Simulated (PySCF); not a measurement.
# C2H5FNSi, doublet, SMILES `C=C[Si](N)F`: electronic structure

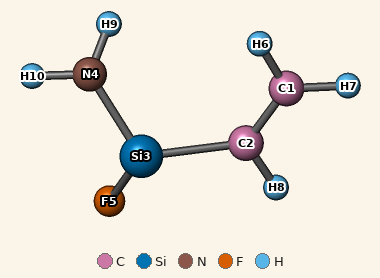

The molecule, with its atoms numbered as below. No frequency check shows the geometry to be a minimum.

Geometry (Å), atoms numbered from 1:

```
C1       2.3191    0.1722   -0.0882
C2       1.2543   -0.6256   -0.0336
Si3     -0.4630   -0.0682    0.3792
N4      -0.8573    1.5291   -0.1015
F5      -1.5225   -1.1298   -0.2873
H6       2.2340    1.2409    0.0151
H7       3.3119   -0.2109   -0.2618
H8       1.4014   -1.6953   -0.1176
H9      -0.3987    1.9426   -0.8993
H10     -1.8039    1.8610   -0.0183
```

Part 1: Bonding charge

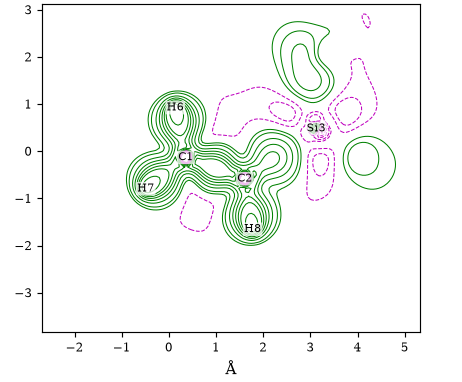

Deformation density (molecule less spherical, spin-averaged free atoms) in the plane of C1, C2, Si3, H6, H7 and H8; contours at ±0.05 to ±0.8 e/Å³; solid green lines: gain, dashed magenta lines: loss.

PySCF calculation, ωB97X/def2-TZVP, gas phase; geometry: GFN2-xTB. The stability of the open-shell solution wasn't checked. GFN2-xTB doesn't know the spin state, so this open-shell geometry is rough.

**How much density has each bond in this plane gained at its critical point, relative to the free atoms?**

C1–H6: +0.79 e/Å³ at the bond critical point (bond length 1.08 Å, Mayer order 1.0). C1–H7: +0.79 e/Å³ at the bond critical point (bond length 1.08 Å, Mayer order 1.0). C1–C2: +0.76 e/Å³ at the bond critical point (bond length 1.33 Å, Mayer order 1.9). C2–H8: +0.76 e/Å³ at the bond critical point (bond length 1.08 Å, Mayer order 0.9). C2–Si3: +0.23 e/Å³ at the bond critical point (bond length 1.85 Å, Mayer order 1.0). In all, 2.5 electrons gather in the regions of gain relative to the promolecule.

**Where do the Hirshfeld charges lie?**

The highest Hirshfeld charge is on Si3 (+0.38 e), the lowest on N4 (−0.33 e).

| atom | charge (e) |
| --- | --- |
| C1 | −0.08 |
| C2 | −0.16 |
| Si3 | +0.38 |
| N4 | −0.33 |
| F5 | −0.23 |
| H6 | +0.05 |
| H7 | +0.06 |
| H8 | +0.06 |
| H9 | +0.12 |
| H10 | +0.13 |

Part 2: Bond critical points

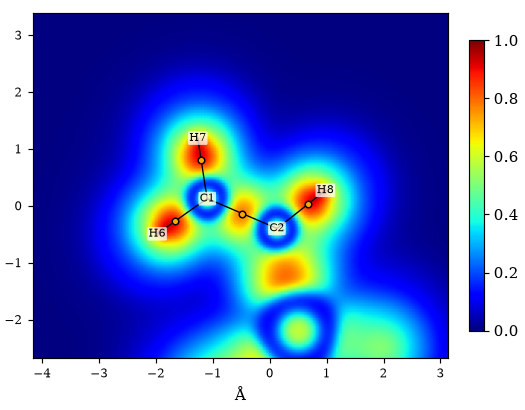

Localised orbital locator (LOL) in the plane of C1, C2, H6, H7 and H8, with bond paths and bond critical points (dots).

**What values does LOL take at the bond critical points in this plane?**

C1–H7: about 0.90; C1–H6: about 0.90; C2–H8: about 0.90; C1–C2: about 0.77. Values above 0.5 mark slow, localised electrons, as in shared pairs; low values at a critical point mark a polar or closed-shell contact whose critical point lies between the shells.

**Where along C1–H7 does the critical point lie?**

0.69 Å from C1 and 0.38 Å from H7.

Part 3: Local ionisation energy

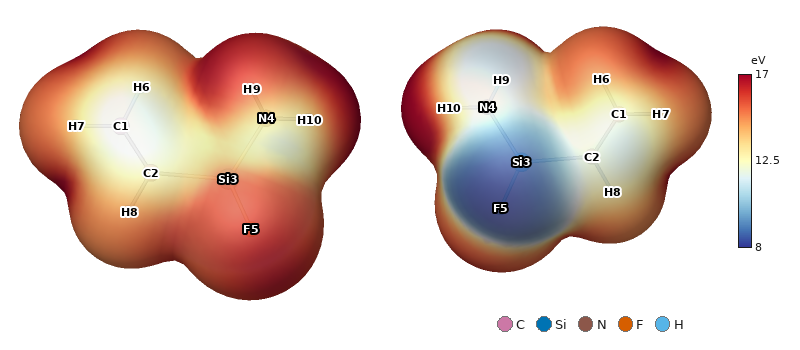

Average local ionisation energy on the surface of electron density 0.001 a.u. (back view left, front view right).

**Where are the most loosely bound electrons on this surface?**

The lowest value is 8.5 eV, 2.5 Å from Si3. Further minima include 11.2 eV, 2.1 Å from N4; 11.5 eV, off the C1–C2 bond (2.2 to 2.3 Å from its atoms); 12.1 eV, about equally far (2.0 Å) from N4, H9 and H10. For comparison, the highest occupied orbital lies at −7.8 eV.

**What volume does the surface enclose, and what is the dipole moment?**

About 118 Å³; the dipole moment is 2.2 D.

Part 4: Spin density

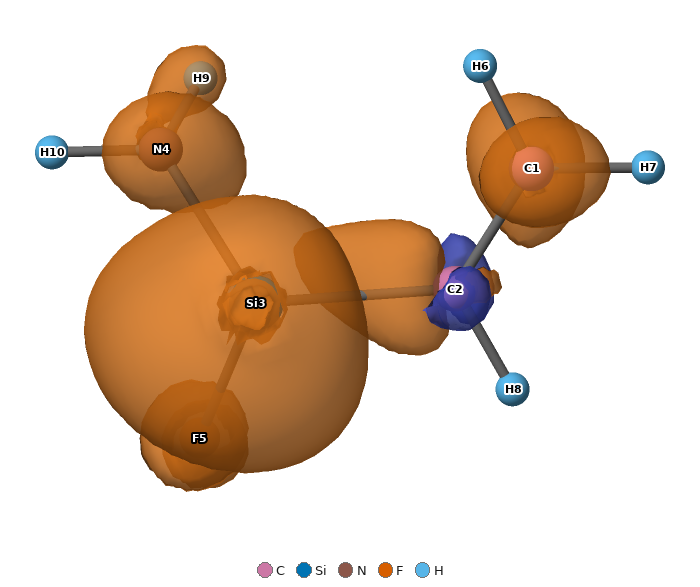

Spin density ρα − ρβ at ±0.02 e/Å³ (orange: excess α, blue: excess β).

**How is the spin shared among the atoms?**

Hirshfeld spin populations: Si3 +0.71, C1 +0.08, F5 +0.07 and N4 +0.07. ⟨S²⟩ = 0.76, as for a pure state. The picture also shows regions of β spin from spin polarisation; the Hirshfeld sums, whose atoms overlap, net them against the α spin of neighbours.

Part 5: In an electric field

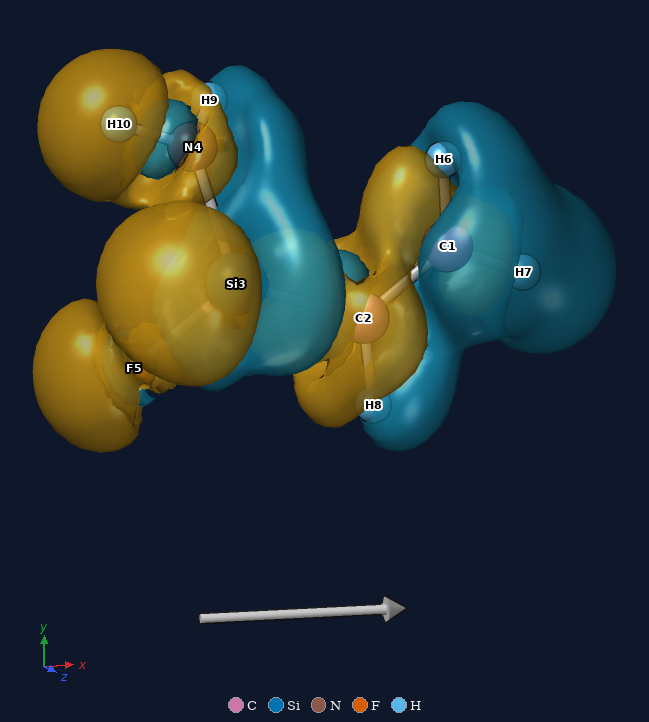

Change of the electron density in a uniform field of 0.10 V/Å along +x (arrow), surfaces at ±0.0005 e/Å³ (yellow: gain, teal: loss).

Computed with PySCF, PBE0/6-311+G**, geometry: GFN2-xTB. The basis has diffuse s and p functions alone, which still leaves polarisabilities too small, most of all across bonds. The stability of the open-shell solution wasn't checked. GFN2-xTB doesn't know the spin state, so this open-shell geometry is rough.

The field was applied in both directions; the picture shows the one opposite to the script's first.

**What dipole is induced, and what polarisability does it imply?**

The induced dipole is 0.40 D (along the field); α along this axis, from the fields in both directions, is 78 bohr³ (11.6 Å³).

Of two timed runs behind this (inputs of 10 atoms), the shorter needed 55 s of wall time and the longer 75 s, on one thread of Intel Xeon at 2.7 GHz. The hosts were shared with other jobs, which can slow a run.
